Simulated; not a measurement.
C2H12N2Si2 (SMILES C[SiH2][SiH2]C(N)N)

The calculation's input:

```
crystal:
  periodic: [false, false, false]
  atoms:
    - { symbol: C, position_ang: [0.713, -2.4023, -0.9798] }
    - { symbol: Si, position_ang: [1.7329, -0.8585, -0.9415] }
    - { symbol: Si, position_ang: [0.4133, 1.0403, -0.6806] }
    - { symbol: C, position_ang: [-0.3676, 0.9388, 0.975] }
    - { symbol: "N", position_ang: [-1.0807, 2.1629, 1.3094] }
    - { symbol: "N", position_ang: [-1.5235, -0.0062, 0.9513] }
    - { symbol: H, position_ang: [-0.0475, -2.2939, -1.7929] }
    - { symbol: H, position_ang: [1.3016, -3.2406, -1.1688] }
    - { symbol: H, position_ang: [0.1273, -2.4804, -0.0087] }
    - { symbol: H, position_ang: [2.5116, -0.7564, -2.1863] }
    - { symbol: H, position_ang: [2.7118, -0.9718, 0.1906] }
    - { symbol: H, position_ang: [1.3486, 2.248, -0.7113] }
    - { symbol: H, position_ang: [-0.5963, 1.1901, -1.7936] }
    - { symbol: H, position_ang: [0.2505, 0.6697, 1.7772] }
    - { symbol: H, position_ang: [-1.5376, 2.0725, 2.236] }
    - { symbol: H, position_ang: [-1.7948, 2.4459, 0.6683] }
    - { symbol: H, position_ang: [-1.9347, -0.0551, 1.8746] }
    - { symbol: H, position_ang: [-2.2655, 0.3084, 0.3329] }
basis:
  gaussian: { orbitals: "6-31G*" }
hamiltonian:
  xc: pbe
  dispersion: d4
relax:
  f_tol: 0.015
  max_steps: 40
output:
  orbitals: {}
```

Run with:

```sh
dft run input.yaml --threads 2 --pin off --max-ram 3072MiB --backend cpu --events-out ev --progress --plain --runs-dir out
```

The fields are those of the run's last geometry, not of the input's.

Computed with RKS PBE-D4/6-31G* in the program.

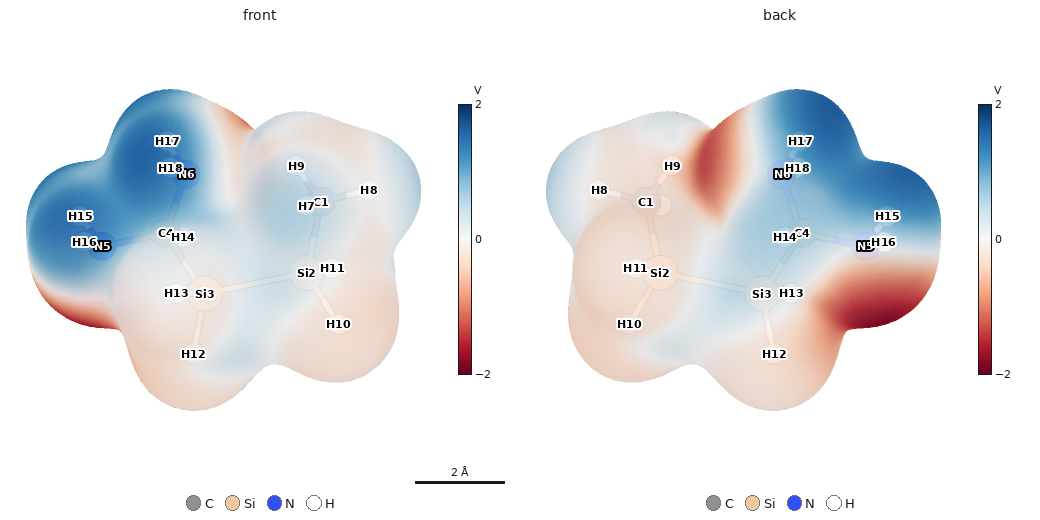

Figure 1. The molecular electrostatic potential painted on the density surface at 0.002 e/bohr³, seen from the front and from behind; red is negative and blue positive.

Which sites attract a positive test charge, and which a negative one?

A positive charge is drawn to the negative regions and a negative charge to the positive ones. The most negative region (about −1.8 V) lies over N5, the most positive (about +1.6 V) over H15, H17 and H18. N5 is a likely acceptor of a hydrogen bond.

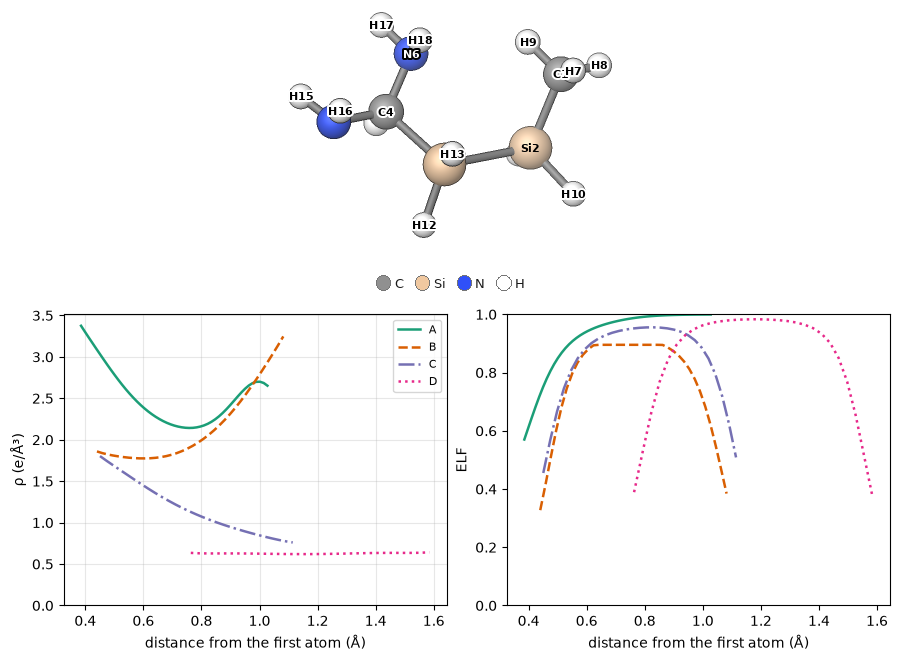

Figure 2. Total electron density and electron localisation function along straight lines between neighbouring atoms. The curves leave out the atomic cores. The structure is drawn too.

Which curve belongs to which contact (C–N, C–Si, N–H and Si–Si)? The first atom named is at distance zero.

Curve A: N–H (1.03 Å): ρ is about 2.7 e/Å³ halfway; the ELF climbs to about 1 towards the hydrogen, as it does in any bond to H: an ordinary covalent bond to hydrogen. Curve B: C–N (1.47 Å): ρ at the midpoint is about 1.9 e/Å³; the ELF peaks at about 0.90 between the atoms; a shared electron pair. Curve C: C–Si (1.90 Å): the density is about 0.9 e/Å³ at the midpoint; the ELF peaks at about 0.95 between the atoms: a covalent bond. Curve D: Si–Si (2.35 Å): ρ at the midpoint is about 0.62 e/Å³; the ELF peaks at about 1 between the atoms: a covalent bond.

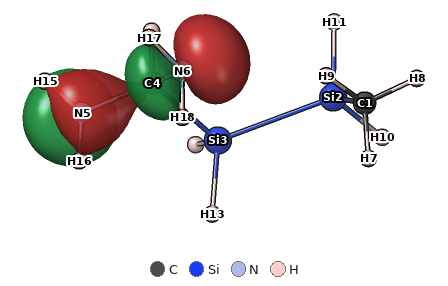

Figure 3. The HOMO at ±0.15 Å⁻³ᐟ² (green and red are the two phases), seen from one side.

What is the character of this orbital?

By Hirshfeld shares it lies mainly on N5 (about 45 %) and N6 (about 35 %); largely a combination of lone pairs on N5 and N6. Its energy is −5.01 eV.

The PBE-D4/6-31G* relaxation behind this (18 atoms in its input) took 43 s of wall time on 2 threads of Arm Neoverse V2, with a peak memory of 0.19 GiB. The host was shared, and the program was a development build.
